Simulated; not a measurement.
**Y: geometry relaxation (part 1 of 2)**

- system: Y (I4/mcm, 4 atoms in the cell)
- method: DFT r2SCAN, scalar-relativistic, plane waves, PAW, no spin polarisation

The structure was built on a prototype by a generator; it need not be a known phase. Figures and captions count atoms from 1; the log counts them from 0 in places.

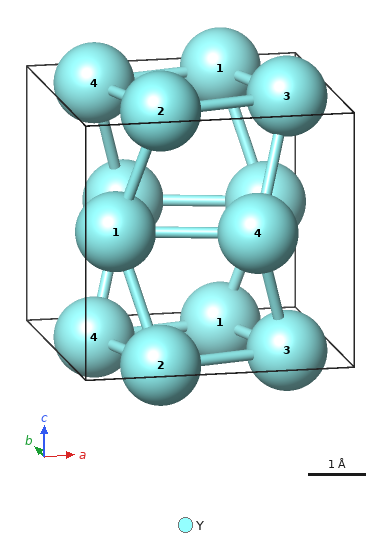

The input geometry (ball-and-stick view of the cell 2 times as large as that of the calculation, set on its symmetry axes, seen slightly off an axis; atoms are numbered from 1 in the order of the input).

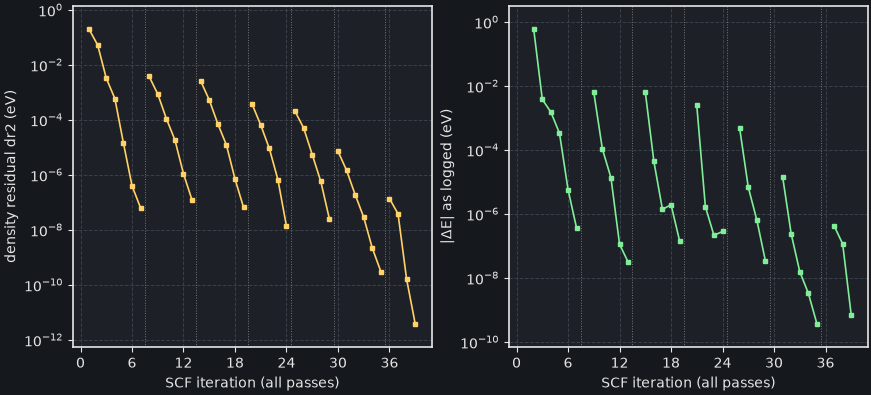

Convergence of the self-consistent field: density residual dr2 and size of the energy change against the SCF iteration. The dotted lines part the SCF passes of the relaxation: geometry steps, rejected trials and re-solves on a re-selected basis. The 7 passes take 4 to 7 iterations each, 39 in all.

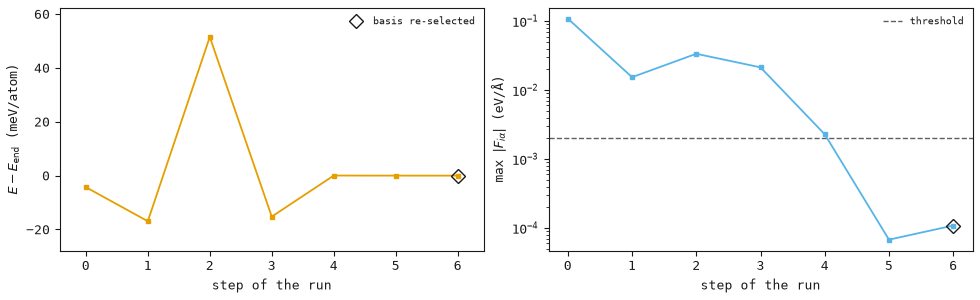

Progress of the relaxation, step by step (the first geometry is step 0 here and step 1 in the log).

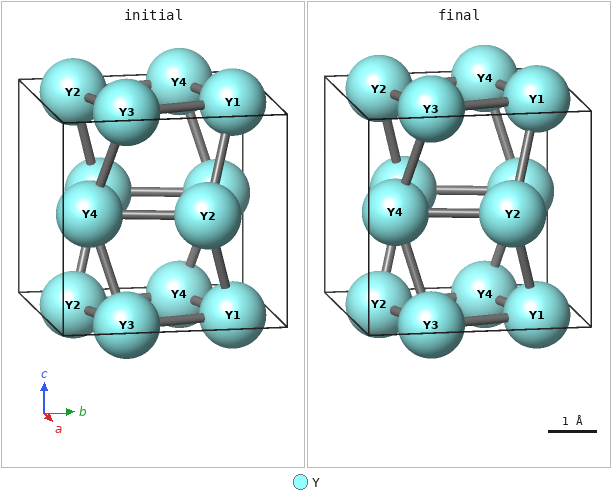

Before (left) and after (right) the relaxation, at one scale (ball-and-stick view of the cell 2 times as large as that of the calculation, set on its symmetry axes, seen slightly off an axis). Over 5 geometry steps the energy rises by 4.3 meV per atom. With the target pressure of 138 GPa, the enthalpy E + pV changes by −2.7 meV per atom. Largest force component: 0.11 eV/Å at the start, 0.00011 eV/Å at the end. Pressure: 137.88 GPa at the start and 138.00 GPa at the end. The largest moves relative to the cell, 0.011 Å, are those of Y1, Y2, Y3 and Y4. The drawn cell changes as follows: a = b 4.846 → 4.809 Å (−0.8 %), c 4.597 → 4.665 Å (+1.5 %); the volume changes by −0.1 %. Among the contacts that change: Y1–Y3 2.513 → 2.490 Å, Y1–Y2 2.485 → 2.506 Å. The space group stays I4/mcm (No. 140). A last SCF at the same geometry on a re-selected plane-wave basis shifts the energy by next to nothing (0.0 meV per atom). (Atoms are counted from 1 in the order of the input.)

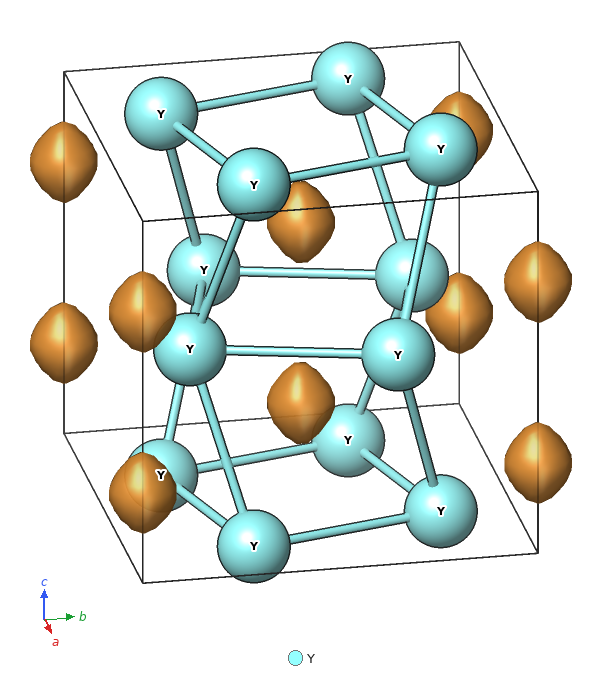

Isosurface of the ELF at 0.5 (orange), seen at an oblique angle. Core shells and regions of very low density are left out. Sticks mark near contacts. The outline is the cell set on symmetry axes. Values along the shortest contacts: Y–Y (2.49 Å): the ELF is about 0.10 at the midpoint; no localised pair between them. The fields are those of the smooth PAW valence density.

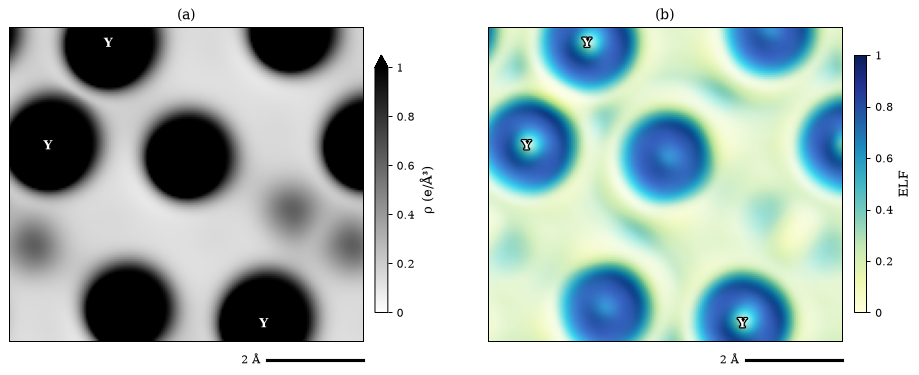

(a) valence electron density; (b) ELF on the (111) plane of the conventional cell. The plane passes through Y nuclei. Y–Y (2.49 Å): ρ at the midpoint is about 0.44 e/Å³; the ELF is about 0.10 at the midpoint (no shared electron pair). Away from the nuclei the density in this plane falls to 0.22 e/Å³ at its lowest. The strong features right at Y lie inside the PAW spheres (semicore, d or f shells) and say nothing about bonding.

The input that produced these results follows, with the program's output.

The input
```yaml
crystal:
  lattice:
    - [-2.4227808186, 2.4227808186, 2.2986568995]
    - [2.4227808186, -2.4227808186, 2.2986568995]
    - [2.4227808186, 2.4227808186, -2.2986568995]
  atoms:
    - { symbol: "Y", position: [0.8188439937, 0.6811560063, 0.5] }
    - { symbol: "Y", position: [0.1811560063, 0.3188439937, 0.5] }
    - { symbol: "Y", position: [0.3188439937, 0.8188439937, 0.1376879874] }
    - { symbol: "Y", position: [0.6811560063, 0.1811560063, 0.8623120126] }
basis:
  ecutwfc: 500
kpoints:
  mp_grid: { grid: [12, 12, 12] }
hamiltonian:
  xc: r2scan
scf:
  occupations: { method: fermi_dirac, width: 0.1 }
output:
  forces: true
  stress: true
  eigenvalues: true
  write_density: true
  write_potential: true
  elf: true
  volumetric_format: npy
relax:
  adjacent_minimum: "off"
  f_tol: 0.002
  max_steps: 60
  cell: { stress_tol: 0.069, p_target: 138.0 }
```

Launch command:
```bash
dft run input.yaml --threads 4 --pin off --max-ram 10240MiB --backend cpu --events-out ev --progress --plain --runs-dir out
```

Output
```
Engine: dft, x86_64-unknown-linux-gnu
Pseudopotentials: kind: paw
Pseudopotential: Y, paw, valence charge 11, recommended cutoff 500 eV (meta_gga), Y.paw
Functional definition: r2SCAN
  parameter k0 = 0.174
  parameter k1 = 0.065
  parameter a1 = 4.9479
  exchange = r2scan_x(k0 = k0, k1 = k1, a1 = a1)
  correlation = r2scan_c
Crystal: 4 atoms, lattice volume = 53.971 Å³
Basis set: ecut = 500 eV, 1369 PW (Γ), exchange–correlation on 128×128×128 points (64 copies of the dense FFT grid, shifted against one another)
Bands: 27, of which v1, the nominal top of the filled ones, is band 22 counted from 1 (21 counted from 0)
Symmetry: 16 space group operations
Space group: I4/mcm (ITA 140), of the structure as read, at distance tolerance 3.8e-5 Å
k-points: 163 of 1728
Non-local potential: Y, projectors of the file, l = 0: 3, l = 1: 2, l = 2: 2, l = 3: 1
PAW form: soft (Blöchl's): semilocal exchange-correlation on the pseudo side does not see the compensation charge
PAW frozen core: Y, regenerated for the run's functional (the file was generated under x = pbe(κ = 0.804, μ = 0.2195149727645171), c = pbe(β = 0.06672455060314922))
PAW one-centre angular grid: Y, 590 points (default); XC on 160 Gauss nodes
Initial density: superposition of atomic densities (neutral atoms: chi_scale 0, normalization atom), corrected by the library's trained network
Initial wavefunctions: pseudopotential atomic-orbital guess
Functional: x = r2scan, c = r2scan; τ floored in thin density (d = 2e-4 eV/Å³)
SCF iter   1: F=—  HF=-15419.234115 eV  |F-HF|=—  |Δ(HF+E_count)|=         —  Δρ=2.55e-2  dr2=1.95e-1  dr2_τ=3.55e-1  ethr=1.77e-3  ⟨swp⟩=5.8  Hψ=19614  notcnv=0
preconditioner: auto → Kerker (q_TF=auto, 2.637 Å⁻¹)  [metal: Δε(μ)=0.014 eV  Ē_g=17.970 eV  σ=0.100 eV  W_gap=0.03  n_scr=16 (ndim 8)  ℏωp=30.3 eV  f_vac=0.000  D(μ)=2.93/eV (n_scr^D=18)]
SCF iter   2: F=—  HF=-15419.822529 eV  |F-HF|=—  |Δ(HF+E_count)|=   5.88e-1  Δρ=1.39e-2  dr2=5.26e-2  dr2_τ=2.59e-3  ethr=4.44e-4  ⟨swp⟩=2.0  Hψ=9453  notcnv=0
SCF iter   3: F=—  HF=-15419.826327 eV  |F-HF|=—  |Δ(HF+E_count)|=   3.80e-3  Δρ=2.95e-3  dr2=3.27e-3  dr2_τ=1.88e-4  ethr=1.20e-4  ⟨swp⟩=2.3  Hψ=8056  notcnv=0
SCF iter   4: F=—  HF=-15419.827849 eV  |F-HF|=—  |Δ(HF+E_count)|=   1.52e-3  Δρ=1.26e-3  dr2=5.95e-4  dr2_τ=1.39e-5  ethr=7.42e-6  ⟨swp⟩=2.3  Hψ=8075  notcnv=0
SCF iter   5: F=—  HF=-15419.828184 eV  |F-HF|=—  |Δ(HF+E_count)|=   3.35e-4  Δρ=1.80e-4  dr2=1.44e-5  dr2_τ=2.41e-6  ethr=1.35e-6  ⟨swp⟩=2.2  Hψ=7202  notcnv=0
SCF iter   6: F=—  HF=-15419.828190 eV  |F-HF|=—  |Δ(HF+E_count)|=   5.77e-6  Δρ=3.39e-5  dr2=4.02e-7  dr2_τ=2.59e-8  ethr=3.27e-8  ⟨swp⟩=2.6  Hψ=8155  notcnv=0
SCF iter   7: F=-15419.828190 eV  HF=-15419.828190 eV  |F-HF|=3.73e-8  |Δ(HF+E_count)|=   3.55e-7  Δρ=1.28e-5  dr2=6.22e-8  dr2_τ=3.00e-9  ethr=2.27e-10  ⟨swp⟩=9.2  Hψ=30260  notcnv=0
SCF 1 converged in 7 iterations: F = -15419.828190 eV  dr2 = 6.22e-8
  greatest PAW one-centre occupation: 0.995 electrons in one spin orbital (limit 2), on the Y atom at site 3 (counted from 0), in its partial waves of l = 0
relax step   1: F+E_penalty+E_count = -15419.82819005 eV  Δ(F+E_penalty+E_count) = +0.000e0 eV  max|allowed force component| = 1.094e-1 eV/Å  Δτ_max = 0.0000 Å  P = +137.883 GPa  Ω = 53.971 Å³  (7 SCF iters, dr2 threshold 1.00e-7 eV, accepted)
Crystal: 4 atoms, lattice volume = 54.021 Å³
Initial density: handed on by an earlier stage of this run
Initial wavefunctions: those handed on with the density
iter 1 solved again at ethr=8.54e-6 eV; its pass at ethr=3.10e-3 eV (dr2=3.76e-3 eV) is discarded
SCF iter   1: F=—  HF=-15419.872638 eV  |F-HF|=—  |Δ(HF+E_count)|=         —  Δρ=2.45e-3  dr2=3.76e-3  dr2_τ=1.44e-2  ethr=8.54e-6  ⟨swp⟩=1.8  Hψ=22828  notcnv=0
preconditioner: auto → Kerker (q_TF=auto, 2.637 Å⁻¹)  [metal: Δε(μ)=0.004 eV  Ē_g=18.028 eV  σ=0.100 eV  W_gap=0.01  n_scr=16 (ndim 8)  ℏωp=30.3 eV  f_vac=0.000  D(μ)=2.93/eV (n_scr^D=18)]
SCF iter   2: F=—  HF=-15419.878944 eV  |F-HF|=—  |Δ(HF+E_count)|=   6.31e-3  Δρ=1.15e-3  dr2=8.66e-4  dr2_τ=3.68e-5  ethr=8.54e-6  ⟨swp⟩=2.0  Hψ=7384  notcnv=0
SCF iter   3: F=—  HF=-15419.878837 eV  |F-HF|=—  |Δ(HF+E_count)|=   1.07e-4  Δρ=3.60e-4  dr2=1.11e-4  dr2_τ=2.32e-6  ethr=1.97e-6  ⟨swp⟩=2.9  Hψ=7868  notcnv=0
SCF iter   4: F=—  HF=-15419.878823 eV  |F-HF|=—  |Δ(HF+E_count)|=   1.35e-5  Δρ=1.68e-4  dr2=1.85e-5  dr2_τ=4.95e-7  ethr=2.53e-7  ⟨swp⟩=2.4  Hψ=5564  notcnv=0
SCF iter   5: F=—  HF=-15419.878823 eV  |F-HF|=—  |Δ(HF+E_count)|=   1.14e-7  Δρ=4.12e-5  dr2=1.09e-6  dr2_τ=2.38e-8  ethr=4.20e-8  ⟨swp⟩=2.6  Hψ=6909  notcnv=0
SCF iter   6: F=-15419.878823 eV  HF=-15419.878823 eV  |F-HF|=1.31e-8  |Δ(HF+E_count)|=   3.11e-8  Δρ=1.38e-5  dr2=1.20e-7  dr2_τ=2.99e-9  ethr=9.09e-10  ⟨swp⟩=9.3  Hψ=31254  notcnv=0
SCF 2 converged in 6 iterations: F = -15419.878823 eV  dr2 = 1.20e-7
relax step   2: F+E_penalty+E_count = -15419.87882327 eV  Δ(F+E_penalty+E_count) = -5.063e-2 eV  max|allowed force component| = 1.544e-2 eV/Å  Δτ_max = 0.0090 Å  P = +137.463 GPa  Ω = 54.021 Å³  energy of the carried Pulay correction = -2.679e-5 eV  (6 SCF iters, dr2 threshold 4.00e-7 eV, accepted)
Crystal: 4 atoms, lattice volume = 53.701 Å³
Basis set: ecut = 500 eV, 1377 PW (Γ), exchange–correlation on 128×128×128 points (64 copies of the dense FFT grid, shifted against one another)
iter 1 solved again at ethr=6.08e-6 eV; its pass at ethr=3.10e-3 eV (dr2=2.67e-3 eV) is discarded
SCF iter   1: F=—  HF=-15419.598634 eV  |F-HF|=—  |Δ(HF+E_count)|=         —  Δρ=2.17e-3  dr2=2.59e-3  dr2_τ=8.14e-3  ethr=6.08e-6  ⟨swp⟩=2.0  Hψ=25390  notcnv=0
preconditioner: auto → Kerker (q_TF=auto, 2.639 Å⁻¹)  [metal: Δε(μ)=0.007 eV  Ē_g=18.071 eV  σ=0.100 eV  W_gap=0.02  n_scr=16 (ndim 8)  ℏωp=30.4 eV  f_vac=0.000  D(μ)=2.90/eV (n_scr^D=18)]
SCF iter   2: F=—  HF=-15419.605129 eV  |F-HF|=—  |Δ(HF+E_count)|=   6.49e-3  Δρ=1.03e-3  dr2=5.29e-4  dr2_τ=3.09e-5  ethr=5.88e-6  ⟨swp⟩=2.0  Hψ=7617  notcnv=0
SCF iter   3: F=—  HF=-15419.605085 eV  |F-HF|=—  |Δ(HF+E_count)|=   4.38e-5  Δρ=3.37e-4  dr2=7.13e-5  dr2_τ=3.02e-6  ethr=1.20e-6  ⟨swp⟩=2.9  Hψ=8200  notcnv=0
SCF iter   4: F=—  HF=-15419.605083 eV  |F-HF|=—  |Δ(HF+E_count)|=   1.38e-6  Δρ=1.57e-4  dr2=1.22e-5  dr2_τ=3.70e-7  ethr=1.62e-7  ⟨swp⟩=2.5  Hψ=7109  notcnv=0
SCF iter   5: F=—  HF=-15419.605085 eV  |F-HF|=—  |Δ(HF+E_count)|=   1.95e-6  Δρ=3.71e-5  dr2=7.07e-7  dr2_τ=2.91e-8  ethr=2.78e-8  ⟨swp⟩=2.7  Hψ=7211  notcnv=0
SCF iter   6: F=-15419.605086 eV  HF=-15419.605086 eV  |F-HF|=1.03e-8  |Δ(HF+E_count)|=   1.43e-7  Δρ=1.16e-5  dr2=6.52e-8  dr2_τ=2.28e-9  ethr=9.09e-10  ⟨swp⟩=8.9  Hψ=30114  notcnv=0
SCF 3 converged in 6 iterations: F = -15419.605086 eV  dr2 = 6.52e-8
relax step   3: F+E_penalty+E_count = -15419.60508552 eV  Δ(F+E_penalty+E_count) = +2.737e-1 eV  max|allowed force component| = 3.373e-2 eV/Å  Δτ_max = 0.0047 Å  P = +139.821 GPa  Ω = 53.701 Å³  energy of the carried Pulay correction = +1.457e-4 eV  (6 SCF iters, dr2 threshold 4.00e-7 eV, accepted)
Crystal: 4 atoms, lattice volume = 54.010 Å³
iter 1 solved again at ethr=8.96e-7 eV; its pass at ethr=3.10e-3 eV (dr2=3.94e-4 eV) is discarded
SCF iter   1: F=—  HF=-15419.869508 eV  |F-HF|=—  |Δ(HF+E_count)|=         —  Δρ=8.95e-4  dr2=3.68e-4  dr2_τ=1.62e-3  ethr=8.96e-7  ⟨swp⟩=2.0  Hψ=22092  notcnv=0
preconditioner: auto → Kerker (q_TF=auto, 2.637 Å⁻¹)  [metal: Δε(μ)=0.012 eV  Ē_g=18.048 eV  σ=0.100 eV  W_gap=0.03  n_scr=16 (ndim 8)  ℏωp=30.3 eV  f_vac=0.000  D(μ)=2.93/eV (n_scr^D=18)]
SCF iter   2: F=—  HF=-15419.871957 eV  |F-HF|=—  |Δ(HF+E_count)|=   2.45e-3  Δρ=3.95e-4  dr2=6.44e-5  dr2_τ=6.07e-6  ethr=8.36e-7  ⟨swp⟩=2.0  Hψ=8029  notcnv=0
SCF iter   3: F=—  HF=-15419.871955 eV  |F-HF|=—  |Δ(HF+E_count)|=   1.69e-6  Δρ=1.38e-4  dr2=9.08e-6  dr2_τ=7.27e-7  ethr=1.46e-7  ⟨swp⟩=2.1  Hψ=8040  notcnv=0
SCF iter   4: F=—  HF=-15419.871955 eV  |F-HF|=—  |Δ(HF+E_count)|=   2.14e-7  Δρ=4.34e-5  dr2=6.70e-7  dr2_τ=2.89e-8  ethr=2.06e-8  ⟨swp⟩=2.1  Hψ=7572  notcnv=0
SCF iter   5: F=-15419.871956 eV  HF=-15419.871956 eV  |F-HF|=5.50e-9  |Δ(HF+E_count)|=   2.83e-7  Δρ=5.48e-6  dr2=1.35e-8  dr2_τ=2.21e-9  ethr=9.09e-10  ⟨swp⟩=9.2  Hψ=31807  notcnv=0
SCF 4 converged in 5 iterations: F = -15419.871956 eV  dr2 = 1.35e-8
```

The r2SCAN cell relaxation behind this (4 atoms in its input) took 3 min on 4 threads of Intel Xeon at 2.5 GHz (Skylake/Cascade Lake), with a peak memory of 0.72 GiB. The host was shared with other jobs. The program was a development build.
